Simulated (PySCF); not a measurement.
C6H13BOSi2

Input file:

```
{"job": {"kind": "nmr", "xc": "PBE0", "basis": "pcSseg-1"}, "charge": 0, "multiplicity": 1}
C      4.272274     0.819406     0.149018
O      3.137362     0.935950     0.964606
C      1.928639     0.439859     0.507960
C      0.924260     0.629467     1.422071
C     -0.461680     0.279285     1.351392
C     -1.121668    -0.320381     0.336078
Si    -2.962484    -0.694270     0.501799
C     -3.866255    -0.145379    -1.072871
Si    -0.124747    -0.772583    -1.211991
B      1.712537    -0.255372    -0.839384
H      5.078320     1.311256     0.692877
H      4.130827     1.317736    -0.815459
H      4.539319    -0.228357    -0.025222
H      1.226282     1.116848     2.344112
H     -1.016212     0.548045     2.246653
H     -3.516113     0.013675     1.667831
H     -3.146816    -2.140787     0.696821
H     -4.931126    -0.344517    -1.002455
H     -3.740570     0.917746    -1.256653
H     -3.484345    -0.677264    -1.938895
H     -0.402598    -2.204622    -1.454044
H     -0.785456    -0.068697    -2.333630
H      2.605499    -0.450059    -1.575022
```

Command:

```sh
OMP_NUM_THREADS=1 python probes_run.py task.json out
```

Geometry: GFN2-xTB.

The calculation used PBE0/pcSseg-1, SCF density, gas phase, non-relativistic (PySCF 2.14.0).

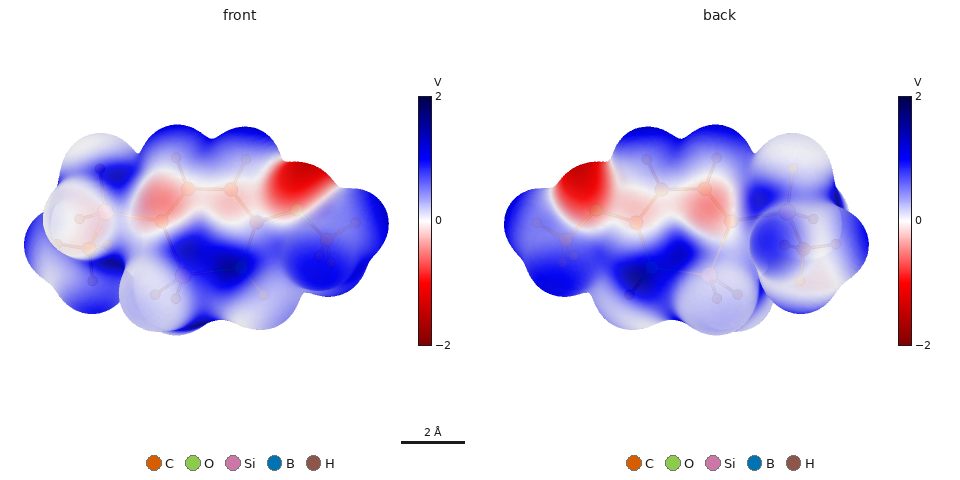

Figure 1. The molecular electrostatic potential painted on the density surface at 0.004 e/bohr³, seen from the front and from behind; the colour scale runs from red (negative) to blue (positive).

Which sites attract a positive test charge, and which a negative one?

A positive charge is drawn to the negative regions and a negative charge to the positive ones. The most negative region (about −1.3 V) lies over O2, the most positive (about +1.6 V) over Si7, Si9 and B10. O2 is a likely acceptor of a hydrogen bond.

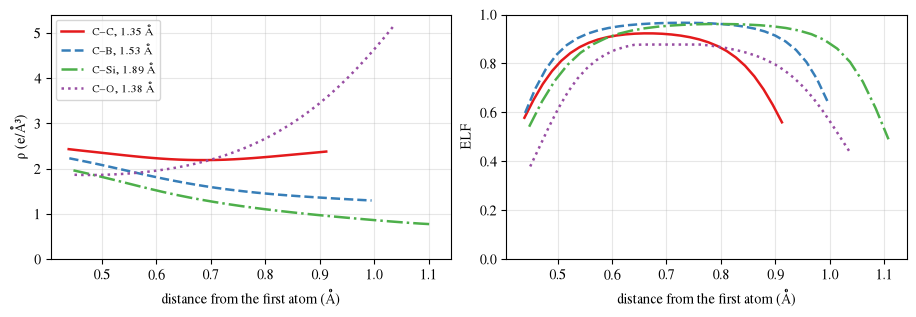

Figure 2. Electron density and electron localisation function along straight lines between neighbouring atoms. The curves leave out the atomic cores.

What kind of bonding do the profiles show?

C–C (1.35 Å): ρ is about 2.2 e/Å³ halfway; the ELF peaks at about 0.90 between the atoms (localised, covalent bonding).
C–B (1.53 Å): ρ is about 1.5 e/Å³ halfway; the ELF peaks at about 0.95 between the atoms, as expected for localised, covalent bonding.
C–Si (1.89 Å): ρ at the midpoint is about 0.92 e/Å³; the ELF peaks at about 0.95 between the atoms (localised, covalent bonding).
C–O (1.38 Å): ρ is about 2.2 e/Å³ halfway, with its minimum of 1.9 e/Å³ about 0.5 Å from C; the ELF peaks at about 0.90 between the atoms, as expected for a shared but strongly polarised pair.

Time and hardware: the PBE0/pcSseg-1 NMR shielding run behind this (23 atoms in its input) took 76 s (wall time) on one thread of Arm Neoverse V2, with a peak memory of 1.2 GiB. The host was shared, so the time is rough.
